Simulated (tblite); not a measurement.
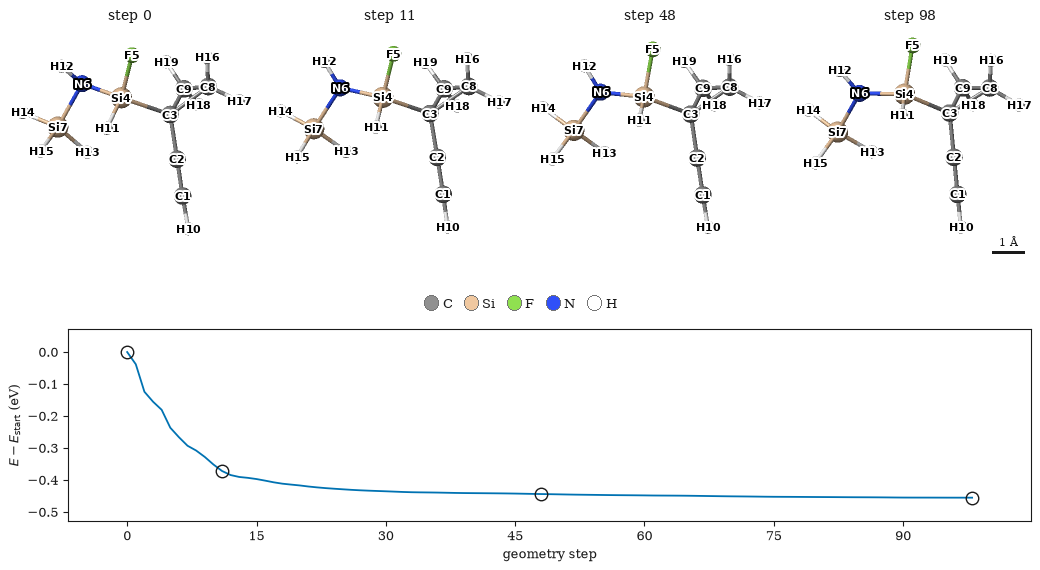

Frames of a relaxation of C₅H₁₀FNSi₂, marked on the history of the run. Style: ball-and-stick. Shown face on.

Method: tblite 0.8.0, GFN2-xTB geometry optimisation, gas phase. 

Describe the path.

The atom that moves furthest after the best rigid fit is H11 (0.82 Å). By element the largest moves are H 0.82 Å, N 0.44 Å, F 0.41 Å, Si 0.25 Å, C 0.17 Å. Near-neighbour distances that change, for instance: Si4–Si7 2.763 → 3.134 Å, N6–Si7 1.693 → 1.739 Å, Si4–N6 1.692 → 1.719 Å, C2–C3 1.450 → 1.428 Å. Bond angles that change, for instance: Si4–N6–Si7 109.4° → 130.0°, N6–Si4–H11 110.9° → 116.6°, Si4–N6–H12 107.6° → 113.3°. Among other motions, torsion angles change about C3–Si4 by about 20°. After 98 geometry steps the energy has fallen by 0.455 eV. The run took 1.5 s on 1 thread of Arm Neoverse N1 (shared host). From step 0 to 11: H11 moves most (0.34 Å), energy −0.372 eV. From step 11 to 48: H11 moves most (0.33 Å), energy −0.072 eV. From step 48 to 98: H12 moves most (0.29 Å), energy −0.011 eV.

```csv
step,"E − E(0), eV"
0,0.0000
1,-0.0381
2,-0.1241
3,-0.1551
4,-0.1805
5,-0.2364
6,-0.2660
7,-0.2927
8,-0.3077
9,-0.3277
10,-0.3512
15,-0.3968
19,-0.4141
24,-0.4270
29,-0.4341
33,-0.4380
38,-0.4402
42,-0.4412
47,-0.4432
52,-0.4455
56,-0.4469
61,-0.4482
66,-0.4493
70,-0.4508
75,-0.4522
79,-0.4528
84,-0.4536
89,-0.4544
93,-0.4548
98,-0.4550
```
